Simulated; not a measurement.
# Sr on Al(110): the work function

The potential energy of an electron, averaged over planes parallel to the surface, for a clean slab of Al(110) and one with Sr on its upper face (PBE-D3(BJ)). Zero is each slab's Fermi level.

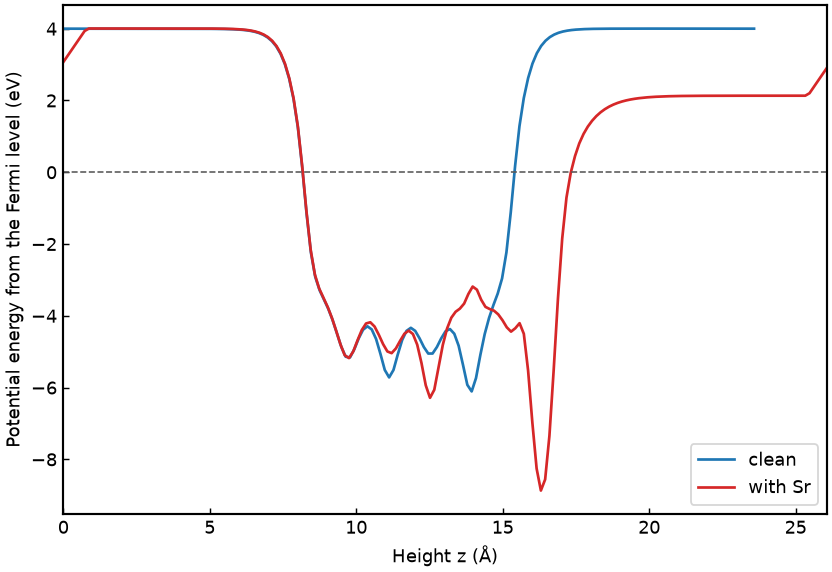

There is one Sr atom to 23.2 Å² of surface. Sr lowers the work function of the covered face from 4.00 to 2.13 eV; the bare lower face of the same slab stays at 4.00 eV. A drop means that the layer carries a dipole with its positive end outwards, of 0.24 e Å for each adsorbate. The slopes at the cell's edges are the counter-step of the dipole correction.

Values given without a source come from calculations.

Wall times of the underlying runs (PBE-D3(BJ), cutoff 420 eV), all on 4 threads of Arm Neoverse V1, shared host:

| run | formula | atoms | k-mesh | wall time |
| --- | --- | --- | --- | --- |
| relaxation of atoms | Al | 5 | 8×10×1 | 7.9 s |
| relaxation of atoms and DOS | SrAl10 | 22 | 4×5×1 | 3.8 min |
